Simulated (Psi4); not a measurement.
## TiF4: excited-state calculation

The run: excited-state calculation of TiF4, SMILES [F][Ti]([F])([F])[F]. Method and program: TDHF/cc-pVDZ, RHF (Psi4 1.11).

The geometry comes from this level: PBE0-D4/def2-TZVP.

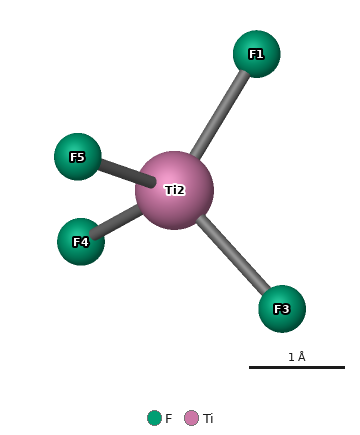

Fig. 1: The structure (ball-and-stick view, seen at a tilt; atoms are numbered from 1 in the order of the input). Sticks mark near contacts.

### Key numbers

```json
{"quantity": "outcome", "value": "converged"}
{"quantity": "total energy", "value": "−1246.457438 hartree"}
{"quantity": "basis functions", "value": "99"}
{"quantity": "HOMO", "value": "−18.12 eV"}
{"quantity": "LUMO", "value": "0.69 eV"}
{"quantity": "dipole moment", "value": "0.00 D"}
{"quantity": "lowest excitation", "value": "10.24 eV"}
{"quantity": "hardware", "value": "1 thread of Intel Xeon @ 2.50GHz (Skylake/Cascade Lake), 12 GiB of memory available, shared host"}
{"quantity": "wall time", "value": "3 min"}
{"quantity": "peak memory", "value": "1.4 GiB"}
```

### Input file (job.in)
```python
memory 1.6 GB

molecule {
  F      0.175050    -0.756690     1.556510
  Ti    -0.000010     0.000040     0.000020
  F     -1.250130     1.207040     0.079520
  F     -0.427660    -1.200750    -1.183680
  F      1.502740     0.750380    -0.452370
  symmetry c1
}

set {
  basis cc-pVDZ
  puream true
  scf_type pk
  save_jk true
}

from psi4.driver.procrouting.response.scf_response import tdscf_excitations
E, wfn = energy("hf", return_wfn=True)
states = tdscf_excitations(wfn, states=4, tda=False)
print_variables()
```

Launch command:
```bash
psi4 -i job.in -o job.out -n 1
```

### What the program printed
```
Psi4 1.11 release

   => Loading Basis Set <=

    Name: CC-PVDZ
    Role: ORBITAL
    Keyword: BASIS

         ---------------------------------------------------------
                                   SCF
                              RHF Reference
                        1 Threads,   1525 MiB Core
         ---------------------------------------------------------

  ==> Geometry <==

    Molecular point group: c1
    Full point group: C1

    Geometry (in Angstrom), charge = 0, multiplicity = 1:

       Center              X                  Y                   Z               Mass
    ------------   -----------------  -----------------  -----------------  -----------------
         F            0.175053868593    -0.756702408668     1.556505328518    18.998403162730
         TI          -0.000006131407     0.000027591332     0.000015328518    47.947941980000
         F           -1.250126131407     1.207027591332     0.079515328518    18.998403162730
         F           -0.427656131407    -1.200762408668    -1.183684671482    18.998403162730
         F            1.502743868593     0.750367591332    -0.452374671482    18.998403162730

  Running in c1 symmetry.

  Rotational constants: A =      0.10997  B =      0.10996  C =      0.10996 [cm^-1]
  Rotational constants: A =   3296.91328  B =   3296.57863  C =   3296.41101 [MHz]
  Nuclear repulsion =  331.469148447918371

  Charge       = 0
  Multiplicity = 1
  Electrons    = 58
  Nalpha       = 29
  Nbeta        = 29

  ==> Algorithm <==

  SCF Algorithm Type is PK.
  DIIS enabled.
  MOM disabled.
  Fractional occupation disabled.
  Guess Type is SAD.
  Energy threshold   = 1.00e-06
  Density threshold  = 1.00e-06
  Integral threshold = 1.00e-12

  ==> Primary Basis <==

  Basis Set: CC-PVDZ
    Blend: CC-PVDZ
    Number of shells: 39
    Number of basis functions: 99
    Number of Cartesian functions: 109
    Spherical Harmonics?: true
    Max angular momentum: 3

  ==> Integral Setup <==

  Using in-core PK algorithm.
   Calculation information:
      Number of atoms:                   5
      Number of AO shells:              39
      Number of primitives:            262
      Number of atomic orbitals:       109
      Number of basis functions:        99

      Integral cutoff                 1.00e-12
      Number of threads:                 1

  Performing in-core PK
  Using 24507450 doubles for integral storage.
  We computed 283537 shell quartets total.
  Whereas there are 304590 unique shell quartets.

  ==> DiskJK: Disk-Based J/K Matrices <==

    J tasked:                  Yes
    K tasked:                  Yes
    wK tasked:                  No
    Memory [MiB]:             1144
    Schwarz Cutoff:          1E-12

  Minimum eigenvalue in the overlap matrix is 1.0429176670E-04.
  Reciprocal condition number of the overlap matrix is 3.0784018337E-05.
    Using symmetric orthogonalization.

  ==> Pre-Iterations <==

  SCF Guess: Superposition of Atomic Densities via on-the-fly atomic UHF (no occupation information).

   -------------------------
    Irrep   Nso     Nmo
   -------------------------
     A         99      99
   -------------------------
    Total      99      99
   -------------------------

  ==> Iterations <==

                        Total Energy        Delta E     RMS |[F,P]|

   @RHF iter SAD: -1244.14724090402046   -1.24415e+03   0.00000e+00
   @RHF iter   1: -1246.13283324449617   -1.98559e+00   9.09744e-03 ADIIS/DIIS
   @RHF iter   2: -1246.04167727861636    9.11560e-02   1.12174e-02 ADIIS/DIIS
   @RHF iter   3: -1246.45612362529278   -4.14446e-01   5.29372e-04 ADIIS/DIIS
   @RHF iter   4: -1246.45726786318323   -1.14424e-03   1.32175e-04 ADIIS/DIIS
   @RHF iter   5: -1246.45741015143085   -1.42288e-04   4.14438e-05 DIIS
   @RHF iter   6: -1246.45743486454398   -2.47131e-05   1.24344e-05 DIIS
   @RHF iter   7: -1246.45743769851538   -2.83397e-06   2.92565e-06 DIIS
   @RHF iter   8: -1246.45743785969353   -1.61178e-07   4.37108e-07 DIIS
  Energy and wave function converged.

  ==> Post-Iterations <==

    Orbital Energies [Eh]
    ---------------------

    Doubly Occupied:

       1A   -183.641512     2A    -26.339896     3A    -26.339894
       4A    -26.339892     5A    -26.339888     6A    -21.818568
       7A    -18.184621     8A    -18.184620     9A    -18.184620
      10A     -3.172514    11A     -2.094959    12A     -2.094954
      13A     -2.094953    14A     -1.608772    15A     -1.587664
      16A     -1.587661    17A     -1.587657    18A     -0.730582
      19A     -0.730580    20A     -0.730572    21A     -0.718405
      22A     -0.718395    23A     -0.707950    24A     -0.683652
      25A     -0.683650    26A     -0.683649    27A     -0.665853
      28A     -0.665851    29A     -0.665850

    Virtual:

      30A      0.025330    31A      0.025339    32A      0.047563
      33A      0.058605    34A      0.058622    35A      0.058626
      36A      0.077684    37A      0.077687    38A      0.077692
      39A      0.188628    40A      0.188637    41A      0.199108
      42A      0.199116    43A      0.199118    44A      0.210958
      45A      0.348594    46A      0.348605    47A      0.348634
      48A      0.699114    49A      0.827230    50A      0.827243
      51A      0.827253    52A      0.839737    53A      0.839765
      54A      1.024884    55A      1.024894    56A      1.024930
      57A      1.295157    58A      1.295166    59A      1.295180
      60A      1.523010    61A      1.523071    62A      1.523093
      63A      1.535810    64A      1.616112    65A      1.616121
      66A      1.616132    67A      1.725430    68A      1.725435
      69A      1.725458    70A      1.768131    71A      1.768194
      72A      1.875410    73A      1.875437    74A      1.875458
      75A      1.903190    76A      2.854092    77A      2.978109
      78A      2.978125    79A      2.978133    80A      3.929403
      81A      3.929405    82A      3.929406    83A      3.930993
      84A      3.930994    85A      3.941129    86A      3.941143
      87A      3.941147    88A      3.982894    89A      3.982894
      90A      3.982894    91A      4.081773    92A      4.081821
      93A      4.168360    94A      4.168385    95A      4.168414
      96A      4.200944    97A      4.200950    98A      4.200963
      99A      4.482362

    Final Occupation by Irrep:
              A
    DOCC [    29 ]
    NA   [    29 ]
    NB   [    29 ]

  @RHF Final Energy: -1246.45743785969353

   => Energetics <=

    Nuclear Repulsion Energy =            331.4691484479183714
    One-Electron Energy =               -2376.6778223222736415
    Two-Electron Energy =                 798.7512360146616857
    Total Energy =                      -1246.4574378596935276

Computation Completed

Properties will be evaluated at   0.000000,   0.000000,   0.000000 [a0]

Properties computed using the SCF density matrix

 Multipole Moments:

 ------------------------------------------------------------------------------------
     Multipole            Electronic (a.u.)      Nuclear  (a.u.)        Total (a.u.)
 ------------------------------------------------------------------------------------

 L = 1.  Multiply by 2.5417464519 to convert [e a0] to [Debye]
 Dipole X            :         -0.0000308            0.0000083           -0.0000225
 Dipole Y            :          0.0001952           -0.0000372            0.0001579
 Dipole Z            :          0.0001035           -0.0000207            0.0000829
 Magnitude           :                                                    0.0001798

 ------------------------------------------------------------------------------------

	total time  =        154 seconds =       2.57 minutes

******************************************************************************************
**********                               WARNING                                **********
**********       The names of excited state variables changed between 1.5       **********
**********     and 1.6. For a quick solution, remove the symmetry specifier     **********
**********   from the variable name. For full details, see 'Notes on Psivars'   **********
**********                        in the documentation.                         **********
******************************************************************************************

         ---------------------------------------------------------
                         TDSCF excitation energies
         ---------------------------------------------------------

  ==> Options <==

     Residual threshold  : 1.0000e-04
     Initial guess       : denominators
     Reference           : RHF
     Solver type         : RPA (Hamiltonian)

  ==> Requested Excitations <==

      4 singlet states with A symmetry

  ==> Seeking the lowest 4 singlet states with A symmetry

                        Generalized Hamiltonian Solver

  ==> Options <==

    Max number of iterations        = 60
    Eigenvector tolerance           = 1.0000e-04
    Max number of expansion vectors = 800

  => Iterations <=
                              Max[D[value]]     Max[|R|]   # vectors
  HamiltonianSolver iter   1:   4.00548e-01  1.90363e-01     16
  HamiltonianSolver iter   2:   1.21700e-02  9.65110e-02     24
  HamiltonianSolver iter   3:   4.21706e-03  5.88627e-02     32
  HamiltonianSolver iter   4:   1.30007e-03  4.46185e-02     40
  HamiltonianSolver iter   5:   1.01546e-03  6.21422e-02     48
  HamiltonianSolver iter   6:   8.42975e-04  3.70262e-02     56
  HamiltonianSolver iter   7:   1.97426e-04  2.13141e-02     64
  HamiltonianSolver iter   8:   5.16125e-04  6.08105e-02     72
  HamiltonianSolver iter   9:   1.70521e-03  6.12690e-02     80
  HamiltonianSolver iter  10:   1.17414e-03  4.11564e-02     88
  HamiltonianSolver iter  11:   3.26398e-04  2.29260e-02     96
  HamiltonianSolver iter  12:   1.77769e-03  5.63229e-02    104
  HamiltonianSolver iter  13:   3.64780e-04  1.39675e-02    112
  HamiltonianSolver iter  14:   1.46351e-05  4.03779e-03    120
  HamiltonianSolver iter  15:   1.96837e-06  2.28860e-03    128
  HamiltonianSolver iter  16:   1.19087e-06  2.10826e-03    134
  HamiltonianSolver iter  17:   4.86106e-07  1.03376e-03    140
  HamiltonianSolver iter  18:   9.28291e-08  4.53393e-04    144
  HamiltonianSolver iter  19:   2.05561e-08  2.67217e-04    150
  HamiltonianSolver iter  20:   1.09099e-08  2.43511e-04    152
  HamiltonianSolver iter  21:   6.63887e-09  1.70087e-04    156
  HamiltonianSolver iter  22:   2.30107e-09  1.04843e-04    158
  HamiltonianSolver iter  23:   5.96327e-10  8.01694e-05    160      Converged

******************************************************************************************
**********                               WARNING                                **********
**********  Length-gauge rotatory strengths are **NOT** gauge-origin invariant  **********
******************************************************************************************

                                    Excitation Energy         Total Energy        Oscillator Strength             Rotatory Strength
     #   Sym: GS->ES (Trans)        au              eV              au          au (length)    au (velocity)    au (length)    au (velocity)
    ---- -------------------- --------------- --------------- --------------- --------------- --------------- --------------- ---------------
     1        A->A (1 A)       0.37641         10.24257       -1246.08103      0.0000          0.0000          0.0000          0.0000
     2        A->A (1 A)       0.37641         10.24277       -1246.08102      0.0000          0.0000          0.0000          0.0000
     3        A->A (1 A)       0.37642         10.24282       -1246.08102      0.0000          0.0000          0.0000          0.0000
     4        A->A (1 A)       0.37855         10.30083       -1246.07889      0.0000          0.0000         -0.0000         -0.0000

Contributing excitations and de-excitations
Only contributions with abs(coeff) > 1.00e-01 will be printed:

Excited State    1 (1 A):   0.37641 au   121.05 nm f = 0.0000
  Sums of squares: Xssq =  1.003603e+00; Yssq =  3.602573e-03; Xssq - Yssq =  1.000000e+00
     18a  ->  34a    -0.154119 ( 2.375%)
     18a  ->  35a    -0.115453 ( 1.333%)
     19a  ->  34a    -0.115811 ( 1.341%)
     19a  ->  35a     0.151823 ( 2.305%)
     20a  ->  30a     0.529571 (28.045%)
     24a  ->  30a     0.725470 (52.631%)
     25a  ->  35a     0.119919 ( 1.438%)
     26a  ->  34a    -0.121538 ( 1.477%)
     27a  ->  31a    -0.108003 ( 1.166%)
     28a  ->  35a    -0.115659 ( 1.338%)
     29a  ->  34a     0.113967 ( 1.299%)

Excited State    2 (1 A):   0.37641 au   121.05 nm f = 0.0000
  Sums of squares: Xssq =  1.003602e+00; Yssq =  3.602012e-03; Xssq - Yssq =  1.000000e+00
     18a  ->  31a     0.285453 ( 8.148%)
     18a  ->  33a    -0.193219 ( 3.733%)
     19a  ->  30a     0.294254 ( 8.659%)
     19a  ->  31a    -0.337510 (11.391%)
     20a  ->  35a     0.166334 ( 2.767%)
     24a  ->  35a     0.123895 ( 1.535%)
     25a  ->  30a     0.407848 (16.634%)
     25a  ->  31a    -0.493111 (24.316%)
     26a  ->  31a     0.353078 (12.466%)
     26a  ->  33a    -0.144443 ( 2.086%)
     27a  ->  35a     0.113816 ( 1.295%)
     29a  ->  33a    -0.116262 ( 1.352%)

Excited State    3 (1 A):   0.37642 au   121.04 nm f = 0.0000
  Sums of squares: Xssq =  1.003602e+00; Yssq =  3.601707e-03; Xssq - Yssq =  1.000000e+00
     18a  ->  30a     0.235853 ( 5.563%)
     18a  ->  31a     0.380177 (14.453%)
     19a  ->  31a     0.288075 ( 8.299%)
     19a  ->  33a     0.189897 ( 3.606%)
     20a  ->  34a    -0.166364 ( 2.768%)
     24a  ->  34a    -0.124221 ( 1.543%)
     25a  ->  31a     0.351701 (12.369%)
     25a  ->  33a     0.142374 ( 2.027%)
     26a  ->  30a     0.320300 (10.259%)
     26a  ->  31a     0.550539 (30.309%)
     27a  ->  34a     0.118318 ( 1.400%)
     28a  ->  33a     0.117345 ( 1.377%)

Excited State    4 (1 A):   0.37855 au   120.36 nm f = 0.0000
  Sums of squares: Xssq =  1.002337e+00; Yssq =  2.337243e-03; Xssq - Yssq =  1.000000e+00
     21a  ->  34a    -0.103789 ( 1.077%)
     21a  ->  35a     0.158283 ( 2.505%)
     24a  ->  34a     0.120047 ( 1.441%)
     26a  ->  31a     0.136430 ( 1.861%)
     27a  ->  30a    -0.314107 ( 9.866%)
     27a  ->  31a     0.118354 ( 1.401%)
     28a  ->  30a     0.307733 ( 9.470%)
     28a  ->  31a     0.165394 ( 2.736%)
     29a  ->  30a     0.707884 (50.110%)
     29a  ->  31a    -0.365948 (13.392%)

******************************************************************************************
**********                               WARNING                                **********
**********       The names of excited state variables changed between 1.5       **********
**********     and 1.6. For a quick solution, remove the symmetry specifier     **********
**********   from the variable name. For full details, see 'Notes on Psivars'   **********
**********                        in the documentation.                         **********
******************************************************************************************

  Variable Map:
  ----------------------------------------------------------------------------
  "CURRENT ENERGY"           =>   -1246.457437859694
  "CURRENT REFERENCE ENERGY" =>   -1246.457437859694
  "DD SOLVATION ENERGY"      =>       0.000000000000
  "HF KINETIC ENERGY"        =>    1245.233662222831
  "HF POTENTIAL ENERGY"      =>   -2491.691100082525
  "HF TOTAL ENERGY"          =>   -1246.457437859694
  "HF VIRIAL RATIO"          =>       2.000982767872
  "NUCLEAR REPULSION ENERGY" =>     331.469148447918
  "ONE-ELECTRON ENERGY"      =>   -2376.677822322274
  "PCM POLARIZATION ENERGY"  =>       0.000000000000
  "PE ENERGY"                =>       0.000000000000
  "SCF ITERATION ENERGY"     =>   -1246.457437859694
  "SCF ITERATIONS"           =>       8.000000000000
  "SCF TOTAL ENERGY"         =>   -1246.457437859694
  "TWO-ELECTRON ENERGY"      =>     798.751236014662

  Array Variable Map:
  ----------------------------------------------------------------------------
  "CURRENT DIPOLE"           =>      -0.000022506554 ... 0.000082850810 1 by 3
  "SCF DIPOLE"               =>      -0.000022506554 ... 0.000082850810 1 by 3
  "SCF TOTAL ENERGIES"       =>   -1244.147240904020 ... -1246.457437859694 1 by 9

    Psi4 run time: 0:02:57.90
```

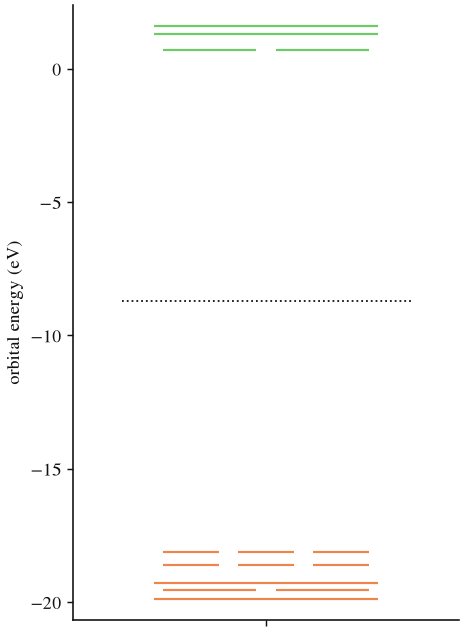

Fig. 2: Orbital energies near the frontier; the dotted line parts filled from empty levels, and levels within 0.02 eV of each other stand side by side. Highest filled −18.12 eV, lowest empty 0.69 eV, 18.81 eV apart.
